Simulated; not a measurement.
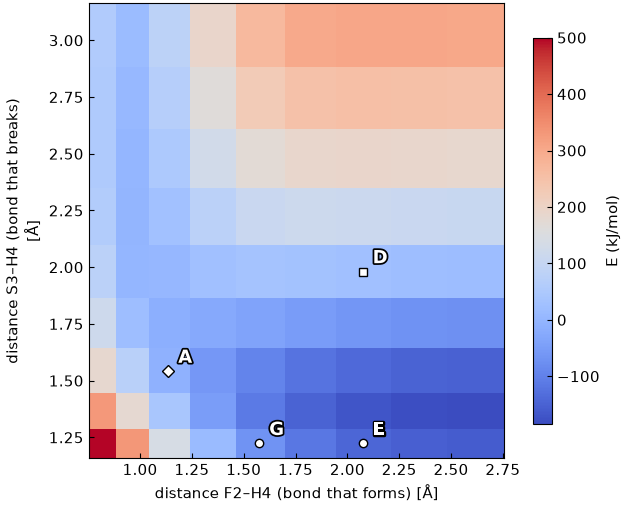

The reacting system FH₃O₂SSi (fragments FH₃O₂SSi where the first distance is long, H₂O₂SSi + FH where the second is long). 
- The first coordinate is: distance F2–H4 (bond that forms); the second: distance S3–H4 (bond that breaks).
- Relaxed at each point: all other coordinates.
- The grid has 9 × 9 points.
- Points are written as (first, second).
- Energies are in kJ/mol, from a guessed transition structure relaxed with its forming and breaking bonds held.
- Energies and slopes of some neighbouring points disagree (a jump in structure or state, or too coarse a mesh). The reference is spin-restricted, so regions where a bond is pulled apart into radicals lie too high.
- All numbers below come from an electronic-structure code, RKS PBE0-D4/def2-SVP.

In the figure: one coloured cell a grid point, lettered points.

Rank the lettered points by energy, lowest first.

Answer. E (−143 kJ/mol), G (−69 kJ/mol), A (−10 kJ/mol), D (25 kJ/mol).

Cost: the run behind this (8 atoms in its input) needed 31 min on one thread of Arm Neoverse V1. The command was `dft run input.yaml --threads 1 --pin off --max-ram 2560MiB --backend cpu --events-out ev --progress --plain --runs-dir out`. The host was shared, and the program was a development build.
